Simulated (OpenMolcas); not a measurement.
## Run report: C2H2AlCl, excited-state calculation (part 4 of 4)

The same run, continued: C2H2AlCl; CASSCF/ANO-S-VDZP (OpenMolcas 26.06). The geometry comes from this level: GFN2-xTB.

Geometry of the input (Å):
```
Cl -0.5248  -2.4468  0.1305
C  -0.3652  -0.7194  0.0091
C  0.8553  -0.0779  0.1604
Al -0.5373  1.2112  -0.2051
H  1.8150  -0.5432  0.3662
H  -1.2430  2.5761  -0.4611
```

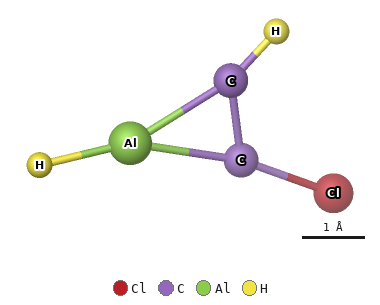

*The input geometry (ball-and-stick view, seen at a tilt). Sticks mark near contacts.*

**What the program printed, continued**
```
                CL1     C2      C3      AL4     H5      H6
      1s       2.0000  1.9992  2.0000  2.0000  0.7144  0.9685
      2s       2.0000  1.1529  1.1362  1.9999 -0.0186 -0.0234
      2px      2.0000  0.7339  0.7880  1.9993  0.0225  0.0026
      2pz      2.0000  1.7415  1.2989  1.9999  0.0227  0.0043
      2py      2.0000  0.5483  0.9261  1.9986  0.0164  0.0102
      3s       1.9393 -0.0235 -0.0017  1.0587  0.0000  0.0000
      3px      1.9203 -0.0138  0.0049  0.2834  0.0000  0.0000
      3pz      1.9981 -0.2691  0.0635  0.7362  0.0000  0.0000
      3py      1.0713  0.0130  0.0062  0.4531  0.0000  0.0000
      4s      -0.0075  0.0000  0.0000 -0.0056  0.0000  0.0000
      3d2+     0.0316  0.0425  0.0109  0.0627  0.0000  0.0000
      3d1+     0.0004  0.0201  0.0341  0.0531  0.0000  0.0000
      3d0      0.0112  0.0072  0.0072  0.0298  0.0000  0.0000
      3d1-     0.0521  0.0357  0.0185  0.0988  0.0000  0.0000
      3d2-     0.0126  0.0206  0.0257  0.0678  0.0000  0.0000
      4px     -0.0056  0.0000  0.0000  0.0301  0.0000  0.0000
      4pz     -0.0234  0.0000  0.0000  0.0168  0.0000  0.0000
      4py     -0.0101  0.0000  0.0000  0.0804  0.0000  0.0000
      Total   16.9904  6.0083  6.3186 12.9631  0.7572  0.9623

      N-E      0.0096 -0.0083 -0.3186  0.0369  0.2428  0.0377

      Total electronic charge=   44.000000

      Total            charge=   -0.000000
--

      Expectation values of various properties for root number:  3
      -----------------------------------------------------------

++    Molecular properties:
      ---------------------

      Charge (e):
                      =   -0.0000
      Dipole Moment (debye):
      Origin of the operator (angstrom)=   -0.3000   -0.6867    0.0110
                   X= -2.1282E+00               Y= -4.5240E-01               Z= -4.2287E-01           Total=  2.2165E+00
      Quadrupole Moment (debye*angstrom):
      Origin of the operator (angstrom)=   -0.3000   -0.6867    0.0110
                  XX= -3.7234E+01              XY= -4.5361E+00              XZ=  2.5252E+00              YY= -4.2977E+01
                  YZ= -1.3513E+00              ZZ= -4.7941E+01
      In traceless form (debye*angstrom)
                  XX=  8.2248E+00              XY= -6.8041E+00              XZ=  3.7877E+00              YY= -3.8912E-01
                  YZ= -2.0270E+00              ZZ= -7.8356E+00
--

      LoProp population analysis for root number:  3
      -----------------------------------------------

++    LoProp analysis:
      ----------------

++    Static properties:
      ------------------

      LoProp Charges per center

                   CL1      C2       C3       AL4      H5       H6
      Nuclear     17.0000   6.0000   6.0000  13.0000   1.0000   1.0000
      Electronic -16.8828  -6.4322  -6.4690 -12.3250  -0.7440  -1.1471

      Total        0.1172  -0.4322  -0.4690   0.6750   0.2560  -0.1471
--

      Natural Bond Order analysis for root number:  3

++    Natural Bond Order analysis
      ---------------------------
      Based on LoProp computed density
      -------------------------------------------------------------------------------------
      Atom A       Atom B       Bond Order
      -------------------------------------------------------------------------------------
      NBO located      0.934 non-bonded electrons on atom CL1
      NBO located      0.968 non-bonded electrons on atom CL1
      NBO located      0.999 non-bonded electrons on atom CL1
      NBO located      1.000 non-bonded electrons on atom CL1
      NBO located      1.000 non-bonded electrons on atom CL1
      NBO located      1.000 non-bonded electrons on atom CL1
      NBO located      1.000 non-bonded electrons on atom CL1
      NBO located      0.999 non-bonded electrons on atom C2
      NBO located      0.997 non-bonded electrons on atom C3
      NBO located      0.948 non-bonded electrons on atom C3
      NBO located      0.997 non-bonded electrons on atom AL4
      NBO located      1.002 non-bonded electrons on atom AL4
      NBO located      1.000 non-bonded electrons on atom AL4
      NBO located      0.999 non-bonded electrons on atom AL4
      NBO located      1.000 non-bonded electrons on atom AL4
      The remaining    8.297 electrons are to be considered as diffuse
--

--

      Average orbitals are written to the RASORB file
      Natural orbitals for root   1 are written to the RASORB.1 file
      Natural orbitals for root   2 are written to the RASORB.2 file
      Natural orbitals for root   3 are written to the RASORB.3 file
      Spin density orbitals for root   1 are written to the SPDORB.1 file
      Spin density orbitals for root   2 are written to the SPDORB.2 file
      Spin density orbitals for root   3 are written to the SPDORB.3 file

--- Stop Module: rasscf /rc=_RC_ALL_IS_WELL_ ---
           step2.RasOrb.3 step2.rasscf.h5 step2.SpdOrb.1 step2.SpdOrb.2 step2.SpdOrb.3 xmldump
--- Module rasscf spent 7 seconds ---

.##################.
.# Happy landing! #.
.##################.

    Timing: Wall=9.33 User=8.05 System=0.69
```

**Summary**

- outcome: converged
- total energy: −778.248776 hartree
- CASSCF energy: −778.248776 hartree
- basis functions: 74
- hardware: 1 thread of Arm Neoverse V2, 24 GiB of memory available, shared host
- wall time: 9.6 s
- peak memory: 0.08 GiB

**Remarks**

Also noted for this run: an active orbital turned away from the chosen space.
